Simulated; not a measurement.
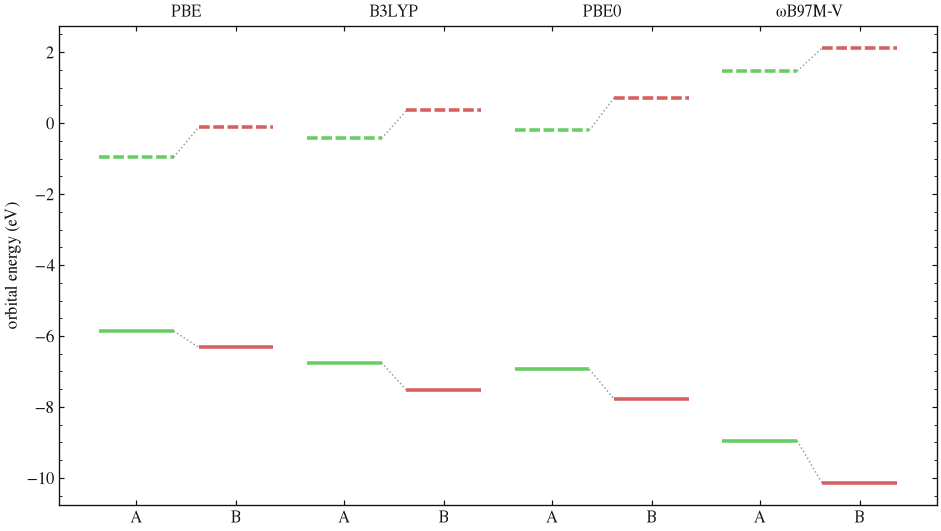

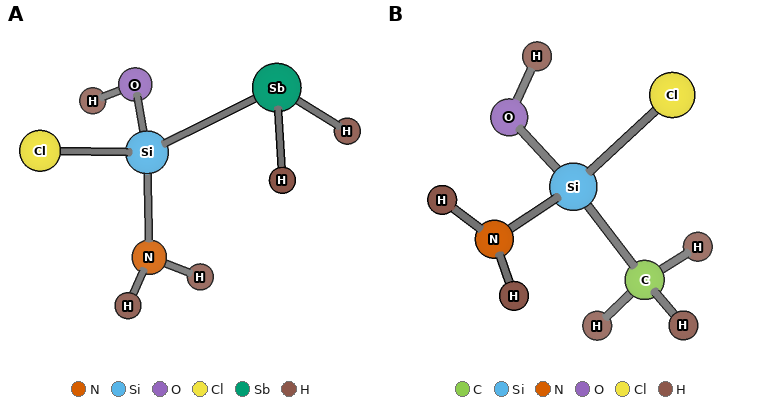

One change: A, SiSbNH₅OCl (SMILES N[Si@@](O)(Cl)[SbH2]), becomes B, CH₆ClNOSi (SMILES C[Si@](N)(O)Cl). SbH₂ on Si is replaced by CH₃. HOMO (solid) and LUMO (dashed) computed in def2-TZVPP at PBE0-D4/def2-TZVP geometries, both minima by their frequencies, gas phase. Empty levels above zero depend strongly on the basis.

### What does the change do to HOMO and LUMO?

PBE: the HOMO falls by 0.46 eV, the LUMO rises by 0.85 eV, and the separation goes from 4.90 to 6.21 eV. B3LYP: the HOMO falls by 0.77 eV, the LUMO rises by 0.79 eV, and the separation goes from 6.32 to 7.88 eV. PBE0: the HOMO falls by 0.85 eV, the LUMO rises by 0.92 eV, and the separation goes from 6.74 to 8.51 eV. ωB97M-V: the HOMO falls by 1.20 eV, the LUMO rises by 0.66 eV, and the separation goes from 10.42 to 12.27 eV.

### Do the functionals agree on the effect?

They agree on the direction for both levels; the HOMO shift lies between −1.20 and −0.46 eV and the LUMO shift between 0.66 and 0.92 eV, while the separations themselves differ by up to 6.1 eV between functionals.

Caveats: core potentials past krypton; spin-orbit coupling is left out, and with Sb it can shift these values.
